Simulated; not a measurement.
**H7N3OSi···H2: density, localisation and related maps**

Input

```
crystal:
  periodic: [false, false, false]
  atoms:
    - { symbol: Si, position_ang: [0.220522, -0.513691, -0.360035] }
    - { symbol: H, position_ang: [-0.312802, 0.453993, 2.076932] }
    - { symbol: "N", position_ang: [1.759043, -0.097955, -0.997588] }
    - { symbol: H, position_ang: [2.535547, -0.734936, -0.901476] }
    - { symbol: H, position_ang: [1.835699, 0.483961, -1.817986] }
    - { symbol: "N", position_ang: [-0.595294, 0.995615, -0.247242] }
    - { symbol: H, position_ang: [-1.574813, 1.027882, -0.001832] }
    - { symbol: H, position_ang: [-0.095637, 1.800185, 0.104325] }
    - { symbol: "N", position_ang: [-0.964761, -1.48475, -1.174302] }
    - { symbol: H, position_ang: [-0.739434, -2.451335, -1.370593] }
    - { symbol: H, position_ang: [-1.445058, -1.069473, -1.962462] }
    - { symbol: O, position_ang: [0.669185, -1.473839, 0.934674] }
    - { symbol: H, position_ang: [-0.07492, -1.992944, 1.263406] }
    - { symbol: H, position_ang: [0.003923, -0.029213, 2.487179] }
basis:
  gaussian: { orbitals: "6-31G*" }
hamiltonian:
  xc: pbe0
relax:
  f_tol: 0.03
  max_steps: 50
output:
  orbitals: {}
```

Command:

```sh
dft run input.yaml --threads 2 --pin off --max-ram 3072MiB --backend cpu --events-out ev --progress --plain --runs-dir out
```

The fields are those of the run's last geometry, not of the input's.

Theory: RKS PBE0/6-31G*.

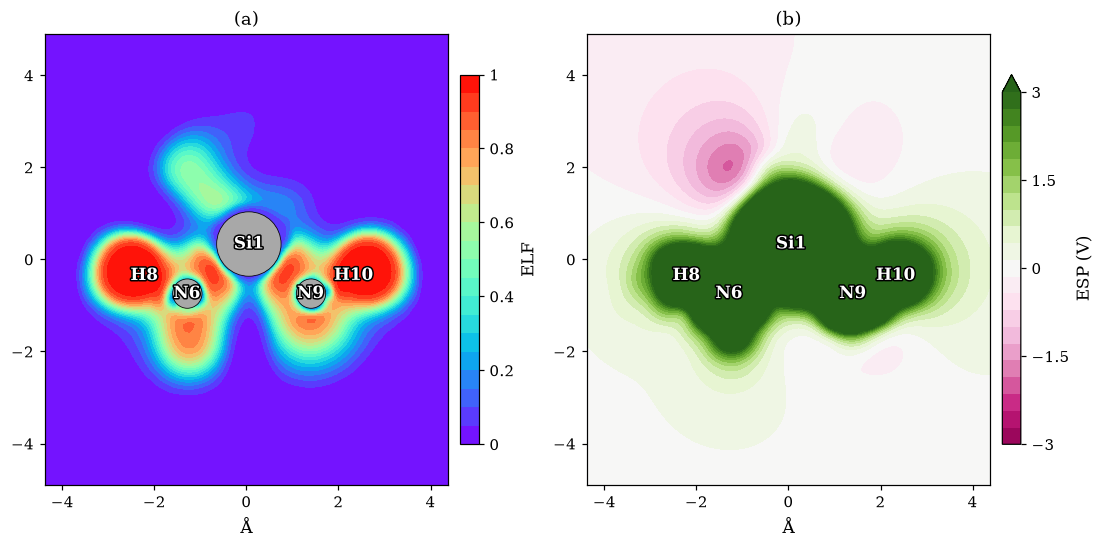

Figure 1. (a) electron localisation function; (b) electrostatic potential on the plane of atoms Si1, N6 and H8. Grey discs cover the atomic cores in the ELF map.

### What do the fields say about this system?

Atoms in the plane: Si, N and H.
Si–N (1.72 Å): the ELF peaks at about 0.90 between the atoms: a shared but strongly polarised pair.
N–H (1.01 Å): the ELF climbs to about 1 towards the hydrogen, as it does in any bond to H: an ordinary covalent bond to hydrogen.
Outside the dense part of the complex the potential is most negative (−1.9 V) near N3, which lies off the plane.

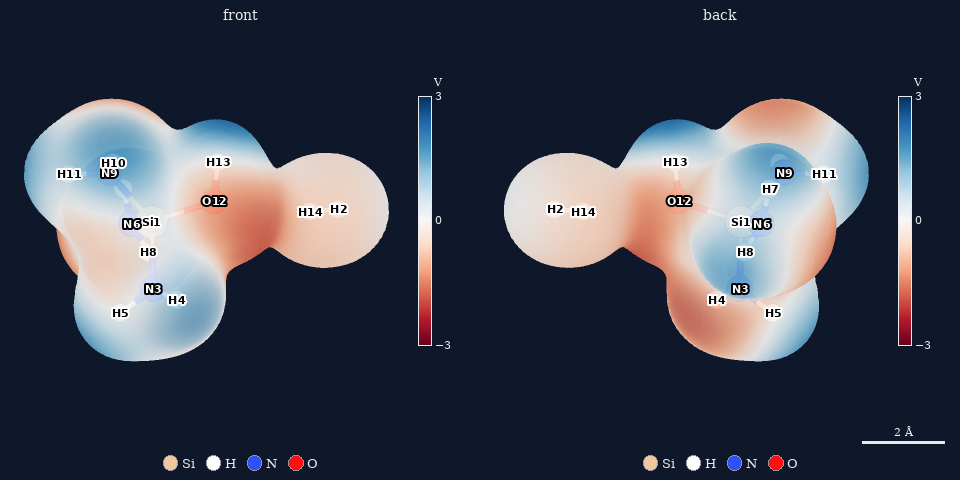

Figure 2. The molecular electrostatic potential painted on the density surface at 0.002 e/bohr³, seen from the front and from behind; the colour scale runs from red (negative) to blue (positive).

### Where is the surface potential most negative and most positive?

The most negative region (about −1.7 V) lies over O12, the most positive (about +2.1 V) over H13. O12 is a likely acceptor of a hydrogen bond.

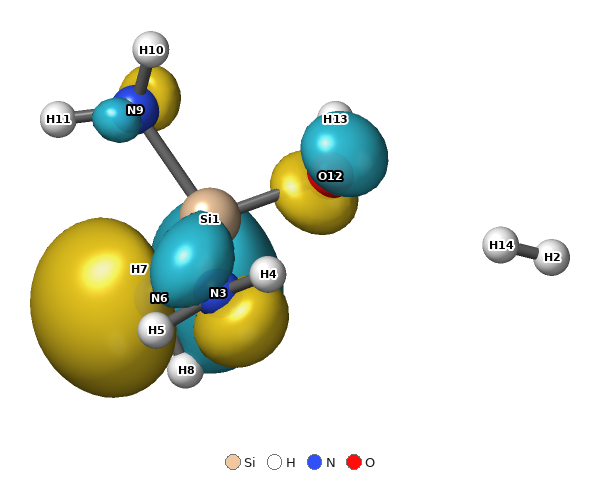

Figure 3. The HOMO−1 at ±0.1 Å⁻³ᐟ² (yellow and cyan are the two phases), seen at a tilt.

### Where does this orbital lie, and at what energy?

Its weight (Hirshfeld) is mainly on N6 (about 65 %), N3 (about 5 %) and O12 (about 5 %). Its energy is −6.99 eV.

The PBE0/6-31G* relaxation behind this (14 atoms in its input) took 44 s of wall time on 2 threads of AMD EPYC 9R45 (Zen 5), with a peak memory of 0.24 GiB. The host was shared, and the program was a development build.
